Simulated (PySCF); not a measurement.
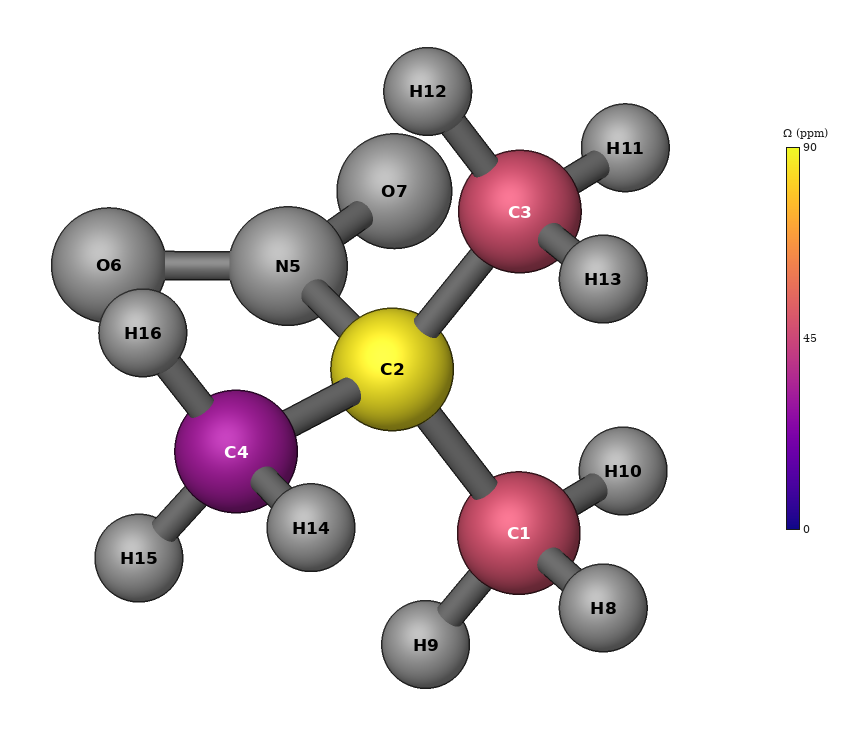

The C atoms are coloured by the span of their shielding tensor. The geometry was computed by an optimisation with PBE0-D3(BJ)/def2-SVP. No frequency run is at hand to confirm it as a minimum. Method: GIAO ωB97X-D/pcSseg-1 NMR shielding, non-relativistic, gas phase (PySCF 2.14.0). Principal shieldings σ11 ≤ σ22 ≤ σ33, span Ω = σ33 − σ11, skew κ = 3(σiso − σ22)/Ω.

Question. Which C atom has the most anisotropic shielding?

Answer. C2, with a span of 86 ppm.

Give the shielding tensors of the C atoms.

| atom | σ11 | σ22 | σ33 | σiso | Ω | κ |
| --- | --- | --- | --- | --- | --- | --- |
| C1, C3 | 135.1 | 143.4 | 183.8 | 154.1 | 48.7 | 0.66 |
| C2 | 71.1 | 75.2 | 157.6 | 101.3 | 86.4 | 0.91 |
| C4 | 146.4 | 146.8 | 178.1 | 157.1 | 31.7 | 0.98 |

Shieldings and span in ppm.

Run time: the wB97X-D/pcSseg-1 NMR shielding run behind this (16 atoms in its input) took 15 s (wall time) on one thread of Intel Xeon 6975P-C, with a peak memory of 0.99 GiB. The host was shared with other jobs, which can slow a run.
